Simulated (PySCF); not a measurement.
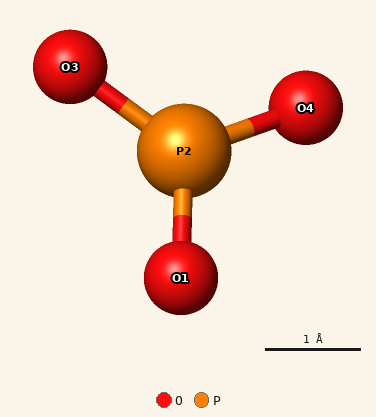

**Figure 1.** The input geometry (ball-and-stick view, seen at a tilt; atoms are numbered from 1 in the order of the input).

# Run report: PO$_{3}$ (charge −1), geometry relaxation

System: PO$_{3}$ (metaphosphate (po31-) (8ci,9ci)), charge −1.
Method: PBE0-D3(BJ)/def2-SVP geometry optimisation, gas phase (PySCF 2.14.0).

The input:
```
{"job": {"xc": "PBE0", "basis": "def2-SVP", "d3": "d3bj", "grid": 1, "shake": 0.01, "kind": "geom"}, "charge": -1, "multiplicity": 1}
O     -0.707160    -1.313740    -0.003040
P     -0.003070    -0.003330    -0.008030
O     -0.769390     1.275780    -0.011810
O      1.517610     0.015920    -0.010130
```

The first line tells a small driver script what to run in PySCF; the rest is the geometry in Å.

Machine: 1 CPU thread, shared host.

Run as:
```bash
OMP_NUM_THREADS=1 python <driver script> task.json out
```

What the program printed:
```
step   0  E = -566.48283429  max force = 0.034797
step   1  E = -566.47732121  max force = 0.041216
step   2  E = -566.48115634  max force = 0.021566
step   3  E = -566.48321647  max force = 0.011135
step   4  E = -566.48366625  max force = 0.001811
step   5  E = -566.48368333  max force = 0.000467
step   6  E = -566.48368370  max force = 0.000223
optimisation converged
```

Trajectory as extended XYZ (Å, eV, eV/Å), 7 frames, from step=0 to step=6:
```
4
Properties=species:S:1:pos:R:3:forces:R:3 step=0 energy=-15414.78308
O    -0.7072   -1.3137   -0.0030   -0.4962  -0.6953   0.0049
P    -0.0031   -0.0033   -0.0080    1.7894   0.0945  -0.0068
O    -0.7694    1.2758   -0.0118   -0.3142   0.5077  -0.0006
O     1.5176    0.0159   -0.0101   -0.9790   0.0931   0.0025
4
Properties=species:S:1:pos:R:3:forces:R:3 step=1 energy=-15414.63306
O    -0.4570   -1.3429   -0.4732    0.6635  -0.3469  -0.3527
P     0.1046   -0.0119   -0.0631   -2.1194   0.2645   0.9211
O    -0.4613    1.2131   -0.7319    0.7321   0.0664  -0.2908
O     0.8504    0.1161    1.2327    0.7238   0.0161  -0.2777
4
Properties=species:S:1:pos:R:3:forces:R:3 step=2 energy=-15414.73742
O    -0.4368   -1.3673   -0.4663    0.3155   0.0450  -0.4059
P     0.0608   -0.0109   -0.0542   -1.1090   0.2017   0.9120
O    -0.4413    1.2372   -0.7295    0.3448  -0.2532  -0.3151
O     0.8541    0.1155    1.2146    0.4487   0.0064  -0.1910
4
Properties=species:S:1:pos:R:3:forces:R:3 step=3 energy=-15414.79348
O    -0.4358   -1.3514   -0.4914    0.2411  -0.1300   0.0389
P     0.0347   -0.0071   -0.0165   -0.5726   0.0775   0.1013
O    -0.4385    1.2170   -0.7495    0.2515   0.0560   0.0402
O     0.8763    0.1161    1.2219    0.0800  -0.0034  -0.1804
4
Properties=species:S:1:pos:R:3:forces:R:3 step=4 energy=-15414.80572
O    -0.4291   -1.3563   -0.4925    0.0380  -0.0556   0.0260
P     0.0130   -0.0060   -0.0088   -0.0931  -0.0197  -0.0226
O    -0.4243    1.2256   -0.7469    0.0316   0.0661  -0.0126
O     0.8772    0.1112    1.2127    0.0235   0.0092   0.0092
4
Properties=species:S:1:pos:R:3:forces:R:3 step=5 energy=-15414.80618
O    -0.4279   -1.3589   -0.4912    0.0041  -0.0063   0.0004
P     0.0098   -0.0061   -0.0097   -0.0112  -0.0101   0.0159
O    -0.4215    1.2295   -0.7453    0.0028   0.0074  -0.0240
O     0.8763    0.1100    1.2108    0.0043   0.0089   0.0077
4
Properties=species:S:1:pos:R:3:forces:R:3 step=6 energy=-15414.80619
O    -0.4278   -1.3588   -0.4916    0.0008  -0.0044   0.0077
P     0.0091   -0.0061   -0.0090    0.0022  -0.0027  -0.0009
O    -0.4213    1.2296   -0.7457    0.0029  -0.0014  -0.0115
O     0.8767    0.1098    1.2109   -0.0060   0.0086   0.0046
```

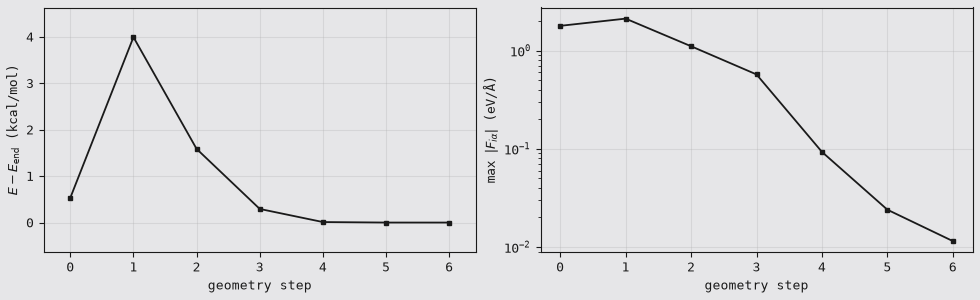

**Figure 2.** Progress of the relaxation, step by step (steps are counted from 0). P2 moves most after the best rigid fit: 0.013 Å. By element the largest moves are P 0.013 Å, O 0.011 Å. Among the contacts that change: P2–O4 1.521 → 1.501 Å, O1–P2 1.488 → 1.501 Å. Over 6 geometry steps the energy falls by 0.53 kcal/mol. Largest force component: 1.8 eV/Å at the start, 0.011 eV/Å at the end. (Atoms are counted from 1 in the order of the input.)

Key numbers:

- outcome: converged
- total energy: −566.483684 hartree
- point group: D3h
- wall time: 6.3 s
- peak memory: 0.29 GiB

Hardware: one thread of Arm Neoverse V2. The machine was shared with other jobs.
